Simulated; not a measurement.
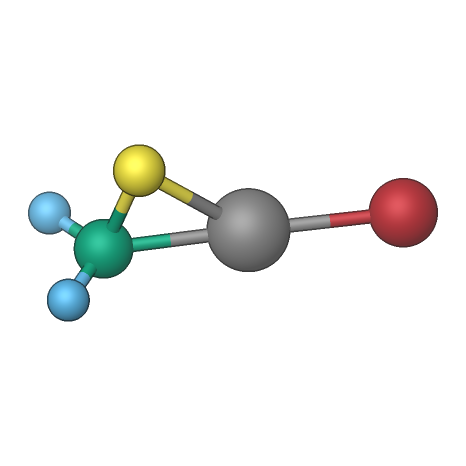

Ball-and-stick drawing of a structure. Every bond is drawn as one stick, whatever its order. Colours: fluorine yellow, carbon teal, magnesium grey, chlorine red, hydrogen blue.

Computed geometry: PBE0-D4/def2-TZVP optimisation. No frequency run is at hand to confirm it as a minimum.

Which formula does it have?

CH₂ClFMg, 6 atoms: 1 carbon, 2 hydrogen, 1 chlorine, 1 fluorine and 1 magnesium.

How many bonds of each kind are drawn?

2 C–H, 1 C–F, 1 C–Mg, 1 Cl–Mg, 1 F–Mg. Sticks follow a distance rule.

Give the symmetry (Schoenflies symbol).

Cs.

How many sets of symmetry-equivalent atoms are there?

5: 1 F, 1 C, 1 Mg, 1 Cl, 2 H.

More results for the same structure follow; atom numbers are the same in all pictures, views and colours differ.

**Shape**

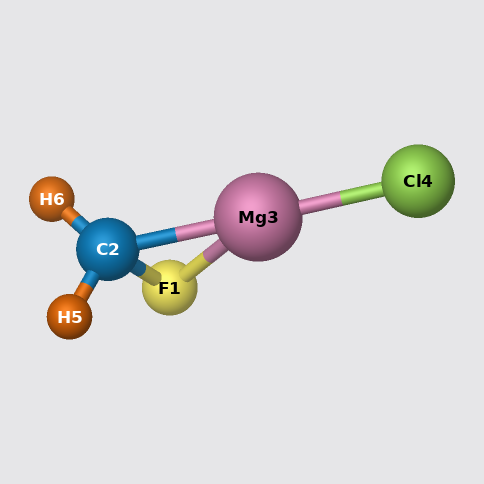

Atoms carry their numbers in the input. No frequency run is at hand to confirm it as a minimum.

List the bonds and their lengths.

| bond | length (Å) |
| --- | --- |
| F1–C2 | 1.522 |
| F1–Mg3 | 2.059 |
| C2–Mg3 | 2.043 |
| C2–H5 | 1.090 |
| C2–H6 | 1.090 |
| Mg3–Cl4 | 2.184 |

**Electronic properties**

No frequency run is at hand to confirm it as a minimum. Level of theory: RKS PBE0-D4/def2-TZVPP.

What does the calculation give?

- HOMO energy (Kohn–Sham orbital): −7.54 eV
- LUMO energy (Kohn–Sham orbital): −1.04 eV
- HOMO–LUMO gap: 6.49 eV

**Charges**

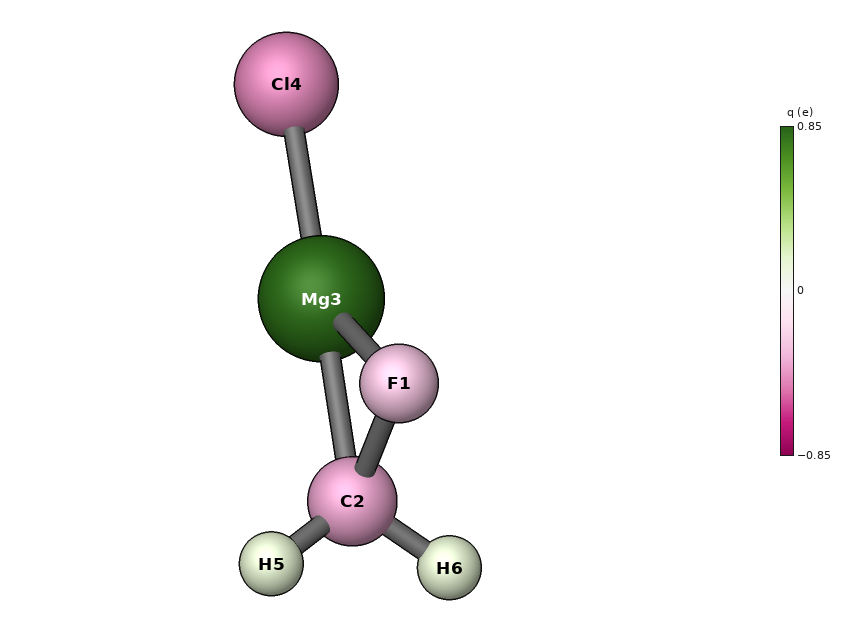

Atoms are coloured by their Mulliken charges. No frequency run is at hand to confirm it as a minimum. Method: RKS PBE0-D4/def2-TZVP.

Which atom carries the highest charge (most positive or least negative)?

Mg3 (0.81 e).

And the lowest?

Cl4 (−0.46 e).

Give the Mulliken charges atom by atom.

| atom | value (e) |
| --- | --- |
| F1 | −0.27 |
| C2 | −0.38 |
| Mg3 | 0.81 |
| Cl4 | −0.46 |
| H5 | 0.15 |
| H6 | 0.15 |

**Dipole moment**

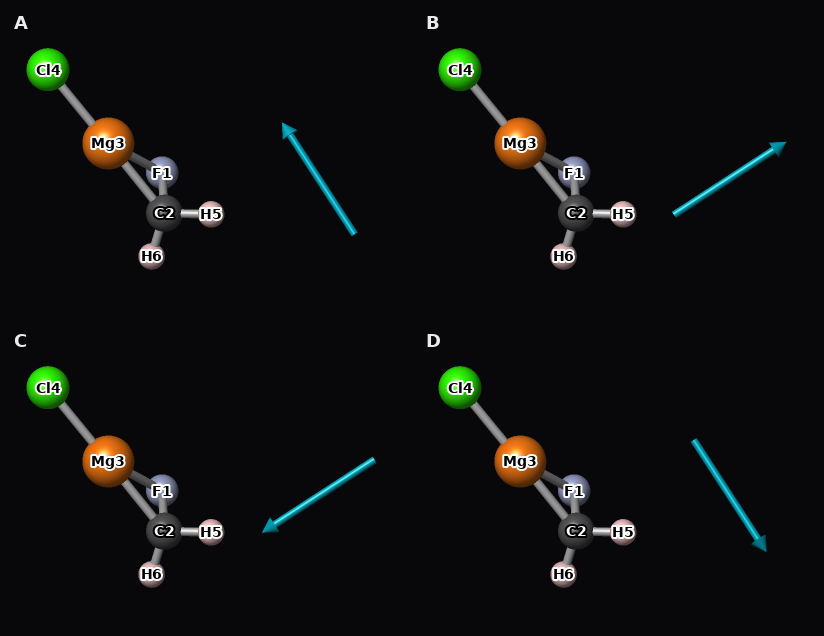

The same molecule four times, each with an arrow. No frequency run is at hand to confirm it as a minimum. Properties computed with RKS PBE0-D4/def2-TZVP.

Which arrow points along the dipole moment, from the negative to the positive end?

D. The dipole moment is 2.87 D; it points from the side of Cl4 to the side of H5, H6 (the outermost atoms at the two ends).

Mulliken values depend strongly on the basis set and can even reverse the polarity of a bond.

Wall-clock times with 6 atoms in the input: PBE0-D4/def2-TZVPP, 2.4 s; PBE0-D4/def2-TZVP, 24 s. They ran on 2 threads of Arm Neoverse V2. Launch command: `dft run in.yaml --threads 2 --pin off --events-out ev --progress --plain --max-ram 4352MiB`. Each time covers all that its run computed. The hosts were shared, and the program was a development build.
